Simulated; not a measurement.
# G0W0 on several functionals: AlN (P6_3mc)

One-shot GW is not self-consistent; how far does the start matter for AlN (P6_3mc)?

Method: G0W0 on several functionals, plane waves, PAW.

The database entry behind the starting cell differs from later determinations by our own check (inner coordinate u about 0.002 short), so it need not match the best structure at ambient conditions.

In doubt: masses and optical values from hybrid runs of this build are listed as unsure (step 5), which bears on the screening that GW takes from such a start.

## (1) The starting structure

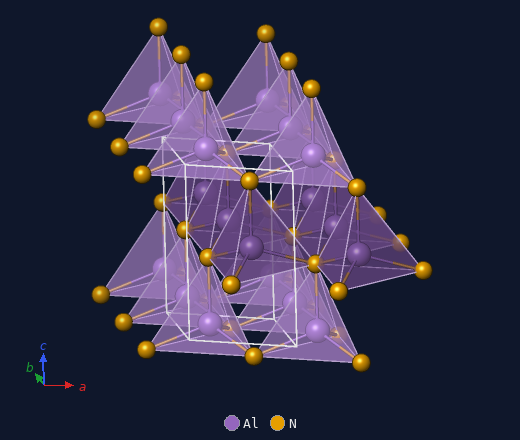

Start, viewed slightly off an axis; aluminium purple, nitrogen orange. 2×3×1 cells are drawn. Some periodic images of atoms are drawn too.

The cell and positions come from the Crystallography Open Database and are kept as given unless a step says otherwise.

## (2) G0W0 on PBE

Now the one-shot GW correction: screening in the RPA, then the self-energy of the levels asked for. This step takes PAW set soft_1 files.

This step: G0W0 on PBE, plane waves, PAW; PAW set soft_1.

The input, input.yaml:

```yaml
crystal:
  lattice:
    - [3.113, 0.0, 0.0]
    - [-1.5565, 2.695937082, 0.0]
    - [0.0, 0.0, 4.981]
  atoms:
    - { symbol: Al, position: [0.3333333333, 0.6666666667, 0.0] }
    - { symbol: Al, position: [0.6666666667, 0.3333333333, 0.5] }
    - { symbol: "N", position: [0.3333333333, 0.6666666667, 0.38] }
    - { symbol: "N", position: [0.6666666667, 0.3333333333, 0.88] }
kpoints:
  mp_grid: { grid: [6, 6, 4] }
hamiltonian:
  xc: pbe
  pseudopotentials: { kind: paw, paw: { folder: soft_1 } }
scf:
  occupations: { method: fixed }
gw:
  n_empty_bands: 94
  ecut_chi: 100
  qp_bands: [v2, c2]
  qp_kpoints: band_edges
  screening: { model: contour_deformation }
```

Started as:

```bash
dft run input.yaml --threads 3 --pin off --max-ram 92160MiB --backend cuda --events-out ev --progress --plain --runs-dir out --devices 1 --max-vram 13GiB
```

Numbers of over 12 decimals in the logs are rounded to 6 here.

The log of the run:

```text
GPUs: using 1 of 1 available (devices: 1).
Engine: dft, x86_64-unknown-linux-gnu
Pseudopotentials: kind: paw
Pseudopotential: Al, paw, valence charge 3, recommended cutoff 420 eV (normal), soft_1/Al.paw
Pseudopotential: N, paw, valence charge 5, recommended cutoff 420 eV (normal), soft_1/N.paw
Functional definition: PBE
  parameter kappa = 0.804
  parameter beta = 0.066725
  exchange = pbe_x(kappa = kappa, mu = beta*pi^2/3)
  correlation = pbe_c(beta = beta)
device memory: the entry about to start is reckoned to put 0.5 GiB on a device that reports 37.4 GiB free (of which the cap on the GPU budget leaves the run 13.0 GiB)
GPU FFT provider: cuFFT
GPU libraries: cuBLAS 13.8.2, cuFFT 12.4.0, cuSOLVER 12.3.4
Crystal: 4 atoms, lattice volume = 41.803 Å³
Basis set: ecut = 420 eV, 809 PW (Γ)
Bands: 12, of which v1, the nominal top of the filled ones, is band 8 counted from 1 (7 counted from 0)
Symmetry: 12 space group operations
Space group: P63mc (ITA 186), of the structure as read, at distance tolerance 3.5e-5 Å
k-points: 21 of 144 (time reversal used)
Non-local potential: Al, projectors of the file, l = 0: 2, l = 1: 2, l = 2: 1
Non-local potential: N, projectors of the file, l = 0: 2, l = 1: 2, l = 2: 1
PAW form: soft (Blöchl's): semilocal exchange-correlation on the pseudo side does not see the compensation charge
PAW one-centre angular grid: Al, 110 points (default); XC on 64 Gauss nodes
PAW one-centre angular grid: N, 110 points (default); XC on 64 Gauss nodes
Initial density: superposition of atomic densities (chi_scale 0.1, normalization cell, long waves kept (reshape's long-wave potential 0.00 eV rms))
Initial wavefunctions: pseudopotential atomic-orbital guess
GPU buffer pool allocated for 20736 grid points (all kernels)
GPU transforms: local potential and band sums: pruned to the plane-wave sphere, on 24×24×36
Functional: x = pbe(κ = 0.804, μ = 0.219515), c = pbe(β = 0.066725)
SCF iter   1: F=—  HF=-1851.407366 eV  |F-HF|=—  |Δ(HF+E_count)|=         —  Δρ=1.39e-1  dr2=9.84e0  ethr=3.10e-3  ⟨swp⟩=4.8  Hψ=1366  notcnv=0  defer=10
preconditioner: auto → none  [insulator: Δε(μ)=5.473 eV  Ē_g=14.253 eV  n_scr=2 (ndim 8)  ℏωp=23.0 eV  f_vac=0.000  ε∞_Penn≈3.6]
SCF iter   2: F=—  HF=-1848.928367 eV  |F-HF|=—  |Δ(HF+E_count)|=    2.48e0  Δρ=7.66e-2  dr2=1.45e0  ethr=3.10e-3  ⟨swp⟩=3.0  Hψ=755  notcnv=0  defer=37
SCF iter   3: F=—  HF=-1848.520590 eV  |F-HF|=—  |Δ(HF+E_count)|=   4.08e-1  Δρ=2.33e-2  dr2=1.15e-1  ethr=3.10e-3  ⟨swp⟩=2.3  Hψ=614  notcnv=0  defer=38
SCF iter   4: F=—  HF=-1848.508347 eV  |F-HF|=—  |Δ(HF+E_count)|=   1.22e-2  Δρ=1.38e-3  dr2=3.99e-4  ethr=7.19e-4  ⟨swp⟩=2.0  Hψ=294  notcnv=0  defer=42
SCF iter   5: F=—  HF=-1848.508201 eV  |F-HF|=—  |Δ(HF+E_count)|=   1.47e-4  Δρ=3.70e-4  dr2=1.43e-5  ethr=2.49e-6  ⟨swp⟩=2.1  Hψ=402  notcnv=0  defer=42
SCF iter   6: F=—  HF=-1848.508205 eV  |F-HF|=—  |Δ(HF+E_count)|=   4.74e-6  Δρ=2.94e-5  dr2=2.35e-7  ethr=8.92e-8  ⟨swp⟩=2.0  Hψ=420  notcnv=0  defer=1
SCF iter   7: F=-1848.508205 eV  HF=-1848.508205 eV  |F-HF|=1.96e-9  |Δ(HF+E_count)|=   7.05e-8  Δρ=2.65e-6  dr2=1.58e-9  ethr=6.25e-10  ⟨swp⟩=4.1  Hψ=1133  notcnv=0
SCF 1 converged in 7 iterations: F = -1848.508205 eV  dr2 = 1.58e-9
  greatest PAW one-centre occupation: 0.789 electrons in one spin orbital (limit 2), on the N atom at site 3 (counted from 0), in its partial waves of l = 0
device memory: the entry about to start is reckoned to put 0.5 GiB on a device that reports 37.0 GiB free (of which the cap on the GPU budget leaves the run 13.0 GiB)
NSCF: frozen V_eff on 21 k-points, pencils in batches of 32, up to order 48
the band table was solved once the SCF had ended and its energy, with any forces and stress, was formed, with the checks that follow a solve (1550 applications of the Hamiltonian). They found nothing against the state; the energy, forces and stress were not computed again (output.eigenvalues in the input reference)
device memory: the entry about to start is reckoned to put 2.0 GiB on a device that reports 35.1 GiB free (of which the cap on the GPU budget leaves the run 13.0 GiB)
NSCF: frozen V_eff on 21 k-points
G₀W₀ screening: q 1/21
[... further progress lines ...]
SCF converged after 7 iterations
Free energy (F): -1848.508205 eV
Harris-Foulkes:  -1848.508205 eV  (|F-HF|=1.96e-9)
Internal energy: -1848.508205 eV  (E = F + TS)
E sigma→0 (E₀):  -1848.508205 eV
Fermi energy:    7.112566 eV
--- Per-component energies (eV) ---
  E_band       = 30.290657
  E_kinetic    = 313.411637
  E_local      = -420.951055  (includes V_loc(G=0)·N_el)
  E_nonlocal   = 89.108486
  E_hartree    = 155.484674
  E_xc         = -198.151116
  E_vxc        = -214.040176  (∫ρ·V_xc dr)
  E_paw        = -1195.749342  (= ΣΔE_a)
  E_vpaw       = -48.209650  (= ΣTr[D̂ρ^β])
  E_aug_tail   = 0.001782  (compensation charges beyond the density's cutoff)
  E_ewald      = -591.663270
  E_smearing   = -0.000000  (= −TS)
  E_closure    = 0.000000  (closes the sum)
  Σ components = -1848.508205   (vs F -1848.508205, Δ=0.00e0)
--- Band table (eV; the first three rows and the last of 21) ---
  k-point 0: bands = [... 4 lower, 6.2847, 6.9331, 6.9331, 7.1126, 11.3260, 13.7812, 17.7273, 18.2821]
  k-point 1: bands = [... 4 lower, 6.3749, 6.3749, 6.8333, 6.8333, 12.2816, 13.8987, 17.3977, 18.2493]
  k-point 2: bands = [... 4 lower, 6.5992, 6.5992, 6.5992, 6.5992, 13.5800, 13.5800, 17.4644, 17.4644]
  k-point 20: bands = [... 4 lower, 3.2960, 3.2960, 6.3358, 6.3358, 14.5445, 14.5445, 14.9799, 14.9799]
--- G₀W₀: contour deformation, 6 samples at zero and on the imaginary axis and 2 off it, 144 q-points, 94 empty bands' worth ---
  eigenvalues of the whole cell's RPA ε∞ on this k-mesh (on a slab, of 1 + 4πα/V) = 4.2302, 4.2302, 4.3820; static W/v taken at q = 0 is 0.233998
  bands read: the sum over 102 bands ends inside a degenerate multiplet in 2 slots, whose members it reads at an even weight; the widest, k=0: bands 102 to 103 (counted from 1) at 1/2 each
  gw.qp_kpoints: band_edges: 15 of 21 stored k-points solved, in 1 pass; an edge of the gap read off the rows below is read off those points alone
    valence top: of the k-points left out ik 13 came nearest to being solved in a further pass, in band 8 (counted from 1, as in the quasiparticle table): it holds the edge there only if its correction is more favourable than any solved in that band by at least 0.533 eV; those differ by 0.310 eV
    conduction bottom: of the k-points left out ik 16 came nearest to being solved in a further pass, in band 9 (counted from 1, as in the quasiparticle table): it holds the edge there only if its correction is more favourable than any solved in that band by at least 1.281 eV; those differ by 0.500 eV
    ik  band        ε_KS         Σx   Σc(E_QP)       V_xc       Z   E_QP_lin       E_QP  E_QP is
     0     7      6.9331   -21.7172     3.3367   -17.6723  0.7845     6.2204     6.2249  root
     0     8      7.1126   -21.7778     3.2893   -17.8132  0.7846     6.4332     6.4373  root
     0     9     11.3260    -9.8000    -3.8038   -14.4586  0.8187    12.1856    12.1808  root
     0    10     13.7812    -7.9362    -4.3423   -13.2051  0.8241    14.7145    14.7078  root
     1     7      6.8333   -21.7205     3.3677   -17.6285  0.7840     6.1042     6.1090  root
     1     8      6.8333   -21.7205     3.3677   -17.6285  0.7840     6.1042     6.1090  root
     1     9     12.2816   -10.1396    -3.8648   -14.9413  0.8124    13.2248    13.2185  root
     1    10     13.8987    -8.2310    -4.3634   -13.5497  0.8200    14.8613    14.8540  root
     2     7      6.5992   -21.7176     3.4322   -17.5255  0.7829     5.8339     5.8393  root
     2     8      6.5992   -21.7176     3.4322   -17.5255  0.7829     5.8339     5.8393  root
     2     9     13.5800    -9.3681    -4.2526   -14.6350  0.8099    14.6029    14.5943  root
     2    10     13.5800    -9.3681    -4.2526   -14.6350  0.8099    14.6029    14.5943  root
     3     7      6.8546   -21.7931     3.3677   -17.7069  0.7840     6.1314     6.1361  root
     3     8      6.9424   -21.7515     3.3330   -17.7166  0.7838     6.2360     6.2405  root
     3     9     12.6096   -10.1142    -3.9270   -15.0060  0.8106    13.5814    13.5745  root
     3    10     14.8408    -7.8874    -4.4971   -13.3810  0.8175    15.8459    15.8373  root
     4     7      6.5865   -21.5298     3.3931   -17.3739  0.7829     5.8183     5.8238  root
     4     8      6.6967   -21.7215     3.3994   -17.5773  0.7834     5.9468     5.9519  root
     4     9     13.0445    -9.6099    -4.0529   -14.6306  0.8097    14.0196    14.0122  root
     4    10     14.8689    -8.2348    -4.5402   -13.7986  0.8100    15.9023    15.8924  root
     6     7      6.2504   -21.2754     3.4185   -17.0524  0.7817     5.4394     5.4458  root
     6     8      6.5971   -21.7673     3.4287   -17.5800  0.7829     5.8331     5.8385  root
     6     9     13.3685    -7.1733    -4.2228   -12.2017  0.8205    14.1794    14.1742  root
     6    10     13.8267    -6.1736    -4.3292   -11.2567  0.8195    14.5854    14.5805  root
[...]
18     7      4.7478   -20.7530     3.7444   -16.0235  0.7722     3.7506     3.7628  root
    18     8      4.7478   -20.7530     3.7444   -16.0235  0.7722     3.7506     3.7628  root
    18     9     12.1787    -4.8696    -4.0984    -9.4826  0.8335    12.6952    12.6933  root
    18    10     15.4790    -7.6643    -4.7022   -13.4152  0.7944    16.5404    16.5277  root
    20     7      6.3358   -21.7364     3.4741   -17.4712  0.7813     5.5385     5.5447  root
    20     8      6.3358   -21.7364     3.4741   -17.4712  0.7813     5.5385     5.5447  root
    20     9     14.5445    -6.8458    -4.4833   -12.2056  0.8062    15.4287    15.4211  root
    20    10     14.5445    -6.8458    -4.4833   -12.2056  0.8062    15.4287    15.4211  root
```

The job ended after 14 s (1 × NVIDIA H100 80GB HBM3 (shared by 6 runs) with 3 threads of AMD EPYC 7R13 (Zen 3), shared host; peak memory 1 GiB; 9.8 s of CPU time).

Reading the cycles: dr2 is the Hartree energy of the density residual (eV), the measure of convergence; HF is the Harris–Foulkes estimate of the energy, which meets the free energy F at convergence.

This step gave:

```yaml
bands_summed: 102
rpa_eps_infinity_on_this_mesh_eigenvalues: 4.230, 4.230, 4.382
plane_waves_in_the_screening_matrix: 99
q_points_in_the_mesh: 144
g0w0_gap_on_the_mesh: 5.744 eV
k_of_the_valence_top: 0, 0, 0
k_of_the_conduction_bottom: 0, 0, 0
starting_gap_on_the_mesh: 4.213 eV
z_at_the_valence_top: 0.7846
z_at_the_conduction_bottom: 0.8187
least_direct_g0w0_gap_on_the_computed_points: 5.744 eV
```

The gap on the mesh goes from 4.21 eV to 5.74 eV, a correction of +1.53 eV. Between the two edge states, bare exchange in place of the xc potential would open the gap by 8.62 eV, and correlation takes back 7.09 eV.

## (3) G0W0 on LDA

The same correction from a different start measures what one shot leaves open.

This step: G0W0 on LDA, plane waves, PAW; PAW set soft_1.

input.yaml: that of step 2 with these lines changed.

```diff
@@ -13,4 +13,4 @@
 hamiltonian:
-  xc: pbe
-  pseudopotentials: { kind: paw, paw: { folder: soft_1 } }
+  xc: lda
+  pseudopotentials: { kind: paw, paw: { folder: soft_1 }, xc_functional: pbe }
 scf:
```

The log of the run:

```text
GPUs: using 1 of 1 available (devices: 1).
[...]
GPU FFT provider: cuFFT
GPU libraries: cuBLAS 13.8.2, cuFFT 12.4.0, cuSOLVER 12.3.4
Crystal: 4 atoms, lattice volume = 41.803 Å³
Basis set: ecut = 420 eV, 809 PW (Γ)
Bands: 12, of which v1, the nominal top of the filled ones, is band 8 counted from 1 (7 counted from 0)
Symmetry: 12 space group operations
[...]
k-points: 21 of 144 (time reversal used)
[...]
GPU buffer pool allocated for 20736 grid points (all kernels)
[...]
SCF iter   1: F=—  HF=-1782.649088 eV  |F-HF|=—  |Δ(HF+E_count)|=         —  Δρ=1.33e-1  dr2=9.09e0  ethr=3.10e-3  ⟨swp⟩=4.8  Hψ=1380  notcnv=0  defer=13
[...]
SCF iter   6: F=-1779.695783 eV  HF=-1779.695783 eV  |F-HF|=2.94e-8  |Δ(HF+E_count)|=   5.19e-6  Δρ=1.81e-5  dr2=7.56e-8  ethr=6.25e-10  ⟨swp⟩=3.0  Hψ=1285  notcnv=0
SCF 1 converged in 6 iterations: F = -1779.695783 eV  dr2 = 7.56e-8
[...]
NSCF: frozen V_eff on 21 k-points, pencils in batches of 32, up to order 48
[...]
NSCF: frozen V_eff on 21 k-points
G₀W₀ screening: q 1/21
[... further progress lines ...]
SCF converged after 6 iterations
Free energy (F): -1779.695783 eV
[...]
Internal energy: -1779.695783 eV  (E = F + TS)
E sigma→0 (E₀):  -1779.695783 eV
Fermi energy:    6.815459 eV
[...]
--- Band table (eV; the first three rows and the last of 21) ---
  k-point 0: bands = [... 4 lower, 5.9833, 6.6373, 6.6373, 6.8155, 11.0525, 13.3703, 17.2936, 17.7869]
  k-point 1: bands = [... 4 lower, 6.0743, 6.0743, 6.5366, 6.5366, 11.9832, 13.5024, 16.9576, 17.7586]
  k-point 2: bands = [... 4 lower, 6.3005, 6.3005, 6.3005, 6.3005, 13.2358, 13.2358, 16.9892, 16.9892]
  k-point 20: bands = [... 4 lower, 2.9571, 2.9571, 6.0309, 6.0309, 14.1198, 14.1198, 14.5605, 14.5605]
[...]
0     7      6.6373   -21.6792     3.2887   -17.8404  0.7830     6.0845     6.0872  root
     0     8      6.8155   -21.7470     3.2454   -17.9831  0.7830     6.2945     6.2969  root
     0     9     11.0525    -9.9096    -3.8680   -14.7771  0.8163    12.0588    12.0520  root
     0    10     13.3703    -8.0291    -4.4279   -13.6562  0.8222    14.5811    14.5696  root
     1     7      6.5366   -21.6825     3.3192   -17.7985  0.7825     5.9689     5.9718  root
     1     8      6.5366   -21.6825     3.3192   -17.7985  0.7825     5.9689     5.9718  root
     1     9     11.9832   -10.2157    -3.9411   -15.2509  0.8101    13.0861    13.0773  root
     1    10     13.5024    -8.3073    -4.4490   -13.9650  0.8183    14.7231    14.7110  root
[...]
20     7      6.0309   -21.7005     3.4256   -17.6517  0.7798     5.4039     5.4077  root
    20     8      6.0309   -21.7005     3.4256   -17.6517  0.7798     5.4039     5.4077  root
    20     9     14.1198    -6.9187    -4.5830   -12.6642  0.8045    15.2963    15.2823  root
    20    10     14.1198    -6.9187    -4.5830   -12.6642  0.8045    15.2963    15.2823  root
```

Elapsed: 14 s, on 1 × NVIDIA H100 80GB HBM3 (shared by 6 runs) with 3 threads; peak memory 1 GiB; 18 s of CPU time.

This step gave:

| Property | Result |
| --- | --- |
| bands summed | 102 |
| RPA ε∞ on this mesh (eigenvalues) | 4.311, 4.311, 4.456 |
| plane waves in the screening matrix | 99 |
| q-points in the mesh | 144 |
| G0W0 gap on the mesh | 5.755 eV |
| k of the valence top | 0, 0, 0 |
| k of the conduction bottom | 0, 0, 0 |
| starting gap on the mesh | 4.237 eV |
| Z at the valence top | 0.7830 |
| Z at the conduction bottom | 0.8163 |
| least direct G0W0 gap on the computed points | 5.755 eV |

Against the run with 6×6×4 mesh, 94 empty bands, screening to 100 eV, PAW set soft_1 files on PBE, the gap moves by +0.012 eV, while the start moved by +0.02 eV.

## (4) G0W0 on r2SCAN

This step: G0W0 on r2SCAN, plane waves, PAW; PAW set soft_1.

input.yaml: that of step 3 with these lines changed.

```diff
@@ -13,4 +13,4 @@
 hamiltonian:
-  xc: lda
-  pseudopotentials: { kind: paw, paw: { folder: soft_1 }, xc_functional: pbe }
+  xc: r2scan
+  pseudopotentials: { kind: paw, paw: { folder: soft_1 } }
 scf:
```

The log of the run:

```text
GPUs: using 1 of 1 available (devices: 1).
[...]
GPU FFT provider: cuFFT
GPU libraries: cuBLAS 13.8.2, cuFFT 12.4.0, cuSOLVER 12.3.4
Crystal: 4 atoms, lattice volume = 41.803 Å³
Basis set: ecut = 500 eV, 1087 PW (Γ), exchange–correlation on 96×96×160 points (64 copies of the dense FFT grid, shifted against one another)
Bands: 12, of which v1, the nominal top of the filled ones, is band 8 counted from 1 (7 counted from 0)
[...]
1    10     14.4315    -8.0404    -4.1943   -12.9356  0.8321    15.1359    15.1325  root
[...]
20     7      6.0544   -21.7783     3.3457   -17.8113  0.7955     5.4298     5.4331  root
    20     8      6.0544   -21.7783     3.3457   -17.8113  0.7955     5.4298     5.4331  root
    20     9     15.0001    -6.6190    -4.2929   -11.5742  0.8198    15.6661    15.6623  root
    20    10     15.0001    -6.6190    -4.2929   -11.5742  0.8198    15.6661    15.6623  root
[key lines of the parts left out:]
SCF converged after 6 iterations
Free energy (F): -1856.969541 eV
Fermi energy:    6.852334 eV
```

Wall time 23 s (1 × NVIDIA H100 80GB HBM3 (shared by 6 runs) with 3 threads); peak memory 1.1 GiB.

This step gave:

```yaml
bands_summed: 102
rpa_eps_infinity_on_this_mesh_eigenvalues: 3.811, 3.811, 3.942
plane_waves_in_the_screening_matrix: 99
g0w0_gap_on_the_mesh: 6.085 eV
k_of_the_valence_top: 0, 0, 0
k_of_the_conduction_bottom: 0, 0, 0
starting_gap_on_the_mesh: 4.851 eV
least_direct_g0w0_gap_on_the_computed_points: 6.085 eV
```

Against the run with 6×6×4 mesh, 94 empty bands, screening to 100 eV, PAW set soft_1 files on LDA, the gap moves by +0.33 eV, while the start moved by +0.61 eV.

## (5) G0W0 on HSE06

This step: G0W0 on HSE06, plane waves, PAW; PAW set soft_1.

input.yaml: that of step 4 with these lines changed.

```diff
@@ -13,3 +13,3 @@
 hamiltonian:
-  xc: r2scan
+  xc: hse06
   pseudopotentials: { kind: paw, paw: { folder: soft_1 } }
```

The log of the run:

```text
GPUs: using 1 of 1 available (devices: 1).
[...]
davidson cushion auto → on  (no smearing: the cushion is to keep the highest requested band from converging to the state above it; pin scf.eigensolver.cushion to override)
[...]
GPU FFT provider: cuFFT
GPU libraries: cuBLAS 13.8.2, cuFFT 12.4.0, cuSOLVER 12.3.4
Crystal: 4 atoms, lattice volume = 41.803 Å³
Basis set: ecut = 420 eV, 809 PW (Γ)
[...]
1     9     12.7622    -9.6565    -3.7402   -14.1190  0.8362    13.4874    13.4845  root
     1    10     14.4767    -7.9715    -4.1165   -12.7772  0.8426    15.1688    15.1659  root
[...]
20     7      5.3437   -21.7439     3.1469   -18.4050  0.8085     5.1515     5.1518  root
    20     8      5.3437   -21.7439     3.1469   -18.4050  0.8085     5.1515     5.1518  root
    20     9     15.1022    -6.5009    -4.2131   -11.3187  0.8313    15.7095    15.7069  root
    20    10     15.1022    -6.5009    -4.2131   -11.3187  0.8313    15.7095    15.7069  root
[key lines of the parts left out:]
Free energy (F): -1849.437205 eV
Fermi energy:    6.194256 eV
```

It took 42 s on 1 × NVIDIA H100 80GB HBM3 (shared by 6 runs) with 3 threads; peak memory 1.3 GiB; 41 s of CPU time.

Numbers from this step:

```
bands summed                                 : 102
RPA ε∞ on this mesh (eigenvalues)            : 3.578, 3.578, 3.689
plane waves in the screening matrix          : 99
G0W0 gap on the mesh                         : 6.377 eV
k of the valence top                         : 0, 0, 0
k of the conduction bottom                   : 0, 0, 0
starting gap on the mesh                     : 5.581 eV
least direct G0W0 gap on the computed points : 6.377 eV
```

Against the run with 6×6×4 mesh, 94 empty bands, screening to 100 eV, PAW set soft_1 files on r2SCAN, the gap moves by +0.29 eV, while the start moved by +0.73 eV.

[end of part 1 of 2]

[Paths, hosts, dates, memory and timing lines, banners, echoed tables and standing remarks are left out of the program output.]

[Logs are printed without paths, hosts, clocks, repeated set-up lines and the standing remarks that a program may print on its own settings, such as how far it seeks lower states.]

[Runs of the session that timed out or met a known fault of the program may be left out.]

[Cells called generated may have been cut or substituted from an entry of the Crystallography Open Database or the Materials Project.]

[Hosts, paths, dates, database ids (printed as entryN), source tags and the programs' standing remarks are cut or masked in the printed files.]
